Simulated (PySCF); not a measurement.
## H2O2: saddle-point search (part 1 of 2)

H2O2, computed with B3LYP/6-31++G**, RKS (PySCF 2.14.0).

Figures and captions count atoms from 1; the log counts them from 0 in places.

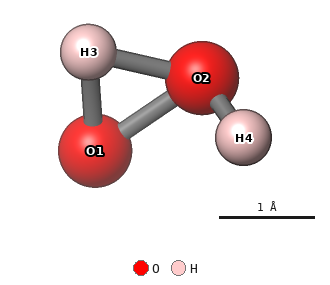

*The input geometry (ball-and-stick view, seen at a tilt; atoms are numbered from 1 in the order of the input).*

**The input (run.py)**
```python
from pyscf import gto, dft
from pyscf import df
from pyscf.geomopt.geometric_solver import kernel as optimise

mol = gto.M(
    atom='''
O       -0.486800      -0.581100       0.030600
O        0.048300       0.728400       0.206900
H        0.595807      -0.327319       0.623186
H        0.252100       0.969800      -0.704900
''',
    basis='6-31++g**',
    charge=0,
    max_memory=1860,
    verbose=3,
    spin=0,
    cart=True,
)

mf = dft.RKS(mol, xc='b3lyp')
mf = mf.density_fit(auxbasis=df.aug_etb(mol, beta=2.0))
converged, mol_eq = optimise(mf, maxsteps=60, transition=True, hessian=True)
print('converged:', converged)
print(mol_eq.tostring())

mf.reset(mol_eq)
mol = mol_eq
mf.kernel()
e_final = mf.e_tot
print('E = %.10f Eh' % e_final)
```

Launched with:
```bash
OMP_NUM_THREADS=1 python run.py
```

**Output**
```
converged SCF energy = -151.46579276848

#|     Arguments passed to driver run_optimizer():      |#
customengine              <pyscf.geomopt.geometric_solver.PySCFEngine object>
maxiter                   60
transition                True
----------------------------------------------------------
 Transition state optimization requested.
Custom engine selected.
Requested bond order-based connectivity but it is not available in the current engine
Bonds will be generated from interatomic distances less than 1.20 times sum of covalent radii
Creating artificial bond to isolated atom: 3-2
12 internal coordinates being used (instead of 12 Cartesians)
Internal coordinate system (atoms numbered from 1):
Distance 1-2
Distance 2-4
Distance 2-3
Angle 1-2-4
Angle 1-2-3
Angle 3-2-4
Translation-X 1-4
Translation-Y 1-4
Translation-Z 1-4
Rotation-A 1-4
Rotation-B 1-4
Rotation-C 1-4
<class 'geometric.internal.Distance'> : 3
<class 'geometric.internal.Angle'> : 3
<class 'geometric.internal.TranslationX'> : 1
<class 'geometric.internal.TranslationY'> : 1
<class 'geometric.internal.TranslationZ'> : 1
<class 'geometric.internal.RotationA'> : 1
<class 'geometric.internal.RotationB'> : 1
<class 'geometric.internal.RotationC'> : 1
> ===== Optimization Info: ====
> Job type: Transition state optimization
> Maximum number of optimization cycles: 60
> Initial / maximum trust radius (Angstrom): 0.010 / 0.030
> Convergence Criteria:
> Will converge when all 5 criteria are reached:
>  |Delta-E| < 1.00e-06
>  RMS-Grad  < 3.00e-04
>  Max-Grad  < 4.50e-04
>  RMS-Disp  < 1.20e-03
>  Max-Disp  < 1.80e-03
> === End Optimization Info ===

Geometry optimization cycle 1
Cartesian coordinates (Angstrom)
 Atom        New coordinates             dX        dY        dZ
   O  -0.486800  -0.581100   0.030600    0.000000  0.000000  0.000000
   O   0.048300   0.728400   0.206900    0.000000  0.000000  0.000000
   H   0.595807  -0.327319   0.623186   -0.000000  0.000000  0.000000
   H   0.252100   0.969800  -0.704900    0.000000  0.000000  0.000000

WARN: Mole.unit (angstrom) is changed to Bohr

converged SCF energy = -151.465792768546
--------------- DFRKS_Scanner gradients ---------------
         x                y                z
0 O    -0.0276164391     0.0675144264    -0.0293356138
1 O    -0.0197940833    -0.0881583138    -0.0045454000
2 H     0.0533643626     0.0300301754     0.0288536236
3 H    -0.0059584975    -0.0093953871     0.0050284264
----------------------------------------------
cycle 1: E = -151.465792769  dE = -151.466  norm(grad) = 0.138192
>> Using Hessian data provided via params...
>> Initial Cartesian Hessian Eigenvalues
Hessian Eigenvalues:  -3.173e-01 -3.495e-02 -1.018e-02 -2.766e-04  8.019e-05  1.180e-04  1.278e-02
 6.414e-02  1.285e-01  2.375e-01  7.712e-01  1.102e+00    .....    2.375e-01  7.712e-01  1.102e+00

== Summary of harmonic free energy analysis ==
Note: Rotational symmetry is set to 1 regardless of true symmetry
1 Imaginary Frequencies (cm^-1): 1786.034i
Note: Free energy does not include contribution from imaginary mode(s)

Free energy contributions calculated at @ 300.00 K:
Zero-point vibrational energy:                                   13.3088 kcal/mol
H   (Trans + Rot + Vib = Tot):   1.4904 +   0.8942 +   0.0498 =   2.4345 kcal/mol
S   (Trans + Rot + Vib = Tot):  36.5605 +  18.0078 +   0.1989 =  54.7672 cal/mol/K
TS  (Trans + Rot + Vib = Tot):  10.9681 +   5.4023 +   0.0597 =  16.4302 kcal/mol

Ground State Electronic Energy    : E0                        =  -151.46579277 au (    -95046.2200 kcal/mol)
Free Energy Correction (Harmonic) : ZPVE + [H-TS]_T,R,V       =    -0.00109454 au (        -0.6868 kcal/mol)
Gibbs Free Energy (Harmonic)      : E0 + ZPVE + [H-TS]_T,R,V  =  -151.46688731 au (    -95046.9068 kcal/mol)

Step    0 : Gradient = 6.910e-02/9.047e-02 (rms/max) Energy = -151.4657927685
Hessian Eigenvalues:  -4.478e-01 -1.357e-03 -5.322e-05  3.947e-06  6.679e-05  4.166e-04  8.328e-04
 5.447e-02  2.159e-01  3.464e-01  4.213e-01  5.240e-01    .....    3.464e-01  4.213e-01  5.240e-01

Geometry optimization cycle 2
Cartesian coordinates (Angstrom)
 Atom        New coordinates             dX        dY        dZ
   O  -0.494195  -0.590457   0.031943   -0.007395 -0.009357  0.001343
   O   0.050519   0.725811   0.209539    0.002219 -0.002589  0.002639
   H   0.595464  -0.315582   0.616183   -0.000343  0.011737 -0.007003
   H   0.257678   0.969954  -0.701851    0.005578  0.000154  0.003049
converged SCF energy = -151.466160702413
--------------- DFRKS_Scanner gradients ---------------
         x                y                z
0 O    -0.0244754614     0.0620988484    -0.0259082127
1 O    -0.0199614681    -0.0801512296    -0.0057045457
2 H     0.0500708319     0.0260408706     0.0272011783
3 H    -0.0056386667    -0.0079978614     0.0044128345
----------------------------------------------
cycle 2: E = -151.466160702  dE = -0.000367934  norm(grad) = 0.126579
Step    1 : Displace = 9.874e-03/1.368e-02 (rms/max) Trust = 1.000e-02 (=) Grad = 6.329e-02/8.280e-02 (rms/max) E (change) = -151.4661607024 (-3.679e-04) Quality = 0.996
Hessian Eigenvalues:  -4.474e-01 -1.381e-03 -5.338e-05  3.674e-06  6.676e-05  4.151e-04  8.321e-04
 5.449e-02  2.158e-01  3.465e-01  4.164e-01  5.240e-01    .....    3.465e-01  4.164e-01  5.240e-01

Geometry optimization cycle 3
Cartesian coordinates (Angstrom)
 Atom        New coordinates             dX        dY        dZ
   O  -0.504385  -0.603573   0.033898   -0.010190 -0.013116  0.001954
   O   0.053762   0.722285   0.213282    0.003243 -0.003527  0.003744
   H   0.594694  -0.299060   0.606206   -0.000771  0.016523 -0.009977
   H   0.265457   0.970081  -0.697512    0.007778  0.000128  0.004339
converged SCF energy = -151.46682231654
--------------- DFRKS_Scanner gradients ---------------
         x                y                z
0 O    -0.0200016717     0.0550095004    -0.0212956166
1 O    -0.0200446901    -0.0693270405    -0.0071309927
2 H     0.0452200392     0.0204593671     0.0248219709
3 H    -0.0051788669    -0.0061514045     0.0036055362
----------------------------------------------
cycle 3: E = -151.466822317  dE = -0.000661614  norm(grad) = 0.110886
Step    2 : Displace = 1.387e-02/1.932e-02 (rms/max) Trust = 1.414e-02 (+) Grad = 5.544e-02/7.252e-02 (rms/max) E (change) = -151.4668223165 (-6.616e-04) Quality = 0.991
Hessian Eigenvalues:  -4.439e-01 -1.381e-03 -5.338e-05  3.673e-06  6.676e-05  4.151e-04  8.321e-04
 5.456e-02  2.153e-01  3.449e-01  4.061e-01  5.240e-01    .....    3.449e-01  4.061e-01  5.240e-01

Geometry optimization cycle 4
Cartesian coordinates (Angstrom)
 Atom        New coordinates             dX        dY        dZ
   O  -0.518212  -0.622104   0.036783   -0.013826 -0.018531  0.002886
   O   0.058599   0.717685   0.218598    0.004837 -0.004599  0.005315
   H   0.592994  -0.275948   0.591926   -0.001700  0.023112 -0.014280
   H   0.276231   0.970112  -0.691350    0.010774  0.000031  0.006162
converged SCF energy = -151.468052566636
--------------- DFRKS_Scanner gradients ---------------
         x                y                z
0 O    -0.0138841843     0.0458461880    -0.0153317997
1 O    -0.0196269536    -0.0551290691    -0.0085963269
2 H     0.0379997697     0.0130740146     0.0213248918
3 H    -0.0044960650    -0.0038005580     0.0026022228
----------------------------------------------
cycle 4: E = -151.468052567  dE = -0.00123025  norm(grad) = 0.0902171
Step    3 : Displace = 1.943e-02/2.721e-02 (rms/max) Trust = 2.000e-02 (+) Grad = 4.511e-02/5.915e-02 (rms/max) E (change) = -151.4680525666 (-1.230e-03) Quality = 0.996
Hessian Eigenvalues:  -4.307e-01 -1.381e-03 -5.338e-05  3.673e-06  6.676e-05  4.151e-04  8.321e-04
 5.472e-02  2.146e-01  3.367e-01  3.985e-01  5.240e-01    .....    3.367e-01  3.985e-01  5.240e-01

Geometry optimization cycle 5
Cartesian coordinates (Angstrom)
 Atom        New coordinates             dX        dY        dZ
   O  -0.536225  -0.648620   0.041364   -0.018013 -0.026516  0.004581
   O   0.065997   0.712544   0.226295    0.007398 -0.005141  0.007697
   H   0.588878  -0.243945   0.571033   -0.004116  0.032003 -0.020893
   H   0.291091   0.969791  -0.682612    0.014860 -0.000321  0.008739
converged SCF energy = -151.470280655309
--------------- DFRKS_Scanner gradients ---------------
         x                y                z
0 O    -0.0062442736     0.0341005231    -0.0081896806
1 O    -0.0173269841    -0.0380386316    -0.0091277458
2 H     0.0269631560     0.0049719273     0.0158485590
3 H    -0.0034049592    -0.0010437091     0.0014649870
----------------------------------------------
cycle 5: E = -151.470280655  dE = -0.00222809  norm(grad) = 0.0641648
Step    4 : Displace = 2.722e-02/3.840e-02 (rms/max) Trust = 2.828e-02 (+) Grad = 3.208e-02/4.278e-02 (rms/max) E (change) = -151.4702806553 (-2.228e-03) Quality = 0.991
Hessian Eigenvalues:  -3.965e-01 -1.381e-03 -5.338e-05  3.673e-06  6.676e-05  4.151e-04  8.321e-04
 5.501e-02  2.131e-01  3.172e-01  3.974e-01  5.240e-01    .....    3.172e-01  3.974e-01  5.240e-01

Geometry optimization cycle 6
Cartesian coordinates (Angstrom)
 Atom        New coordinates             dX        dY        dZ
   O  -0.552943  -0.678034   0.047083   -0.016718 -0.029414  0.005720
   O   0.074651   0.710558   0.235121    0.008654 -0.001986  0.008826
   H   0.581725  -0.211316   0.547412   -0.007153  0.032629 -0.023621
   H   0.306502   0.968630  -0.673398    0.015411 -0.001161  0.009214
converged SCF energy = -151.472785887752
--------------- DFRKS_Scanner gradients ---------------
         x                y                z
0 O    -0.0003838761     0.0222672210    -0.0025193559
1 O    -0.0118270101    -0.0245592967    -0.0072315150
2 H     0.0142024563     0.0012871937     0.0090635207
3 H    -0.0020088341     0.0009946788     0.0006831756
----------------------------------------------
cycle 6: E = -151.472785888  dE = -0.00250523  norm(grad) = 0.039858
Step    5 : Displace = 2.886e-02/4.079e-02 (rms/max) Trust = 3.000e-02 (+) Grad = 1.993e-02/2.820e-02 (rms/max) E (change) = -151.4727858878 (-2.505e-03) Quality = 0.977
Hessian Eigenvalues:  -3.426e-01 -1.381e-03 -5.338e-05  3.675e-06  6.677e-05  4.151e-04  8.321e-04
 5.570e-02  2.067e-01  2.888e-01  4.039e-01  5.240e-01    .....    2.888e-01  4.039e-01  5.240e-01

Geometry optimization cycle 7
Cartesian coordinates (Angstrom)
 Atom        New coordinates             dX        dY        dZ
   O  -0.565614  -0.708459   0.052795   -0.012671 -0.030425  0.005712
   O   0.081861   0.718744   0.247372    0.007210  0.008185  0.012252
   H   0.572066  -0.181549   0.519875   -0.009659  0.029767 -0.027537
   H   0.322162   0.961556  -0.663651    0.015659 -0.007074  0.009747
converged SCF energy = -151.474598016725
--------------- DFRKS_Scanner gradients ---------------
         x                y                z
0 O     0.0015866631     0.0100856533     0.0005451135
1 O    -0.0041837217    -0.0143620009    -0.0025142617
2 H     0.0026406813     0.0033449969     0.0013885312
3 H    -0.0000585556     0.0009243160     0.0005782973
----------------------------------------------
cycle 7: E = -151.474598017  dE = -0.00181213  norm(grad) = 0.0188656
Step    6 : Displace = 2.964e-02/4.148e-02 (rms/max) Trust = 3.000e-02 (=) Grad = 9.433e-03/1.517e-02 (rms/max) E (change) = -151.4745980167 (-1.812e-03) Quality = 0.997
Hessian Eigenvalues:  -3.130e-01 -1.381e-03 -5.337e-05  3.703e-06  6.681e-05  4.154e-04  8.320e-04
 6.519e-02  1.755e-01  2.727e-01  4.124e-01  5.240e-01    .....    2.727e-01  4.124e-01  5.240e-01

Geometry optimization cycle 8
Cartesian coordinates (Angstrom)
 Atom        New coordinates             dX        dY        dZ
   O  -0.568928  -0.725794   0.053345   -0.003314 -0.017335  0.000549
   O   0.091341   0.730851   0.256502    0.009479  0.012107  0.009130
   H   0.580640  -0.161928   0.511497    0.008574  0.019621 -0.008378
   H   0.326060   0.952271  -0.661476    0.003898 -0.009285  0.002175
converged SCF energy = -151.474963051808
--------------- DFRKS_Scanner gradients ---------------
         x                y                z
0 O    -0.0000333450     0.0020945573     0.0002061677
1 O    -0.0012992617    -0.0037551202    -0.0000475885
2 H     0.0007662308     0.0018443741    -0.0005031292
3 H     0.0005528566    -0.0001881951     0.0003416733
```

Run time: the PySCF run behind this (4 atoms in its input) took 68 s of wall time on one thread of Intel Xeon at 2.7 GHz. The host was shared, so the time is rough.
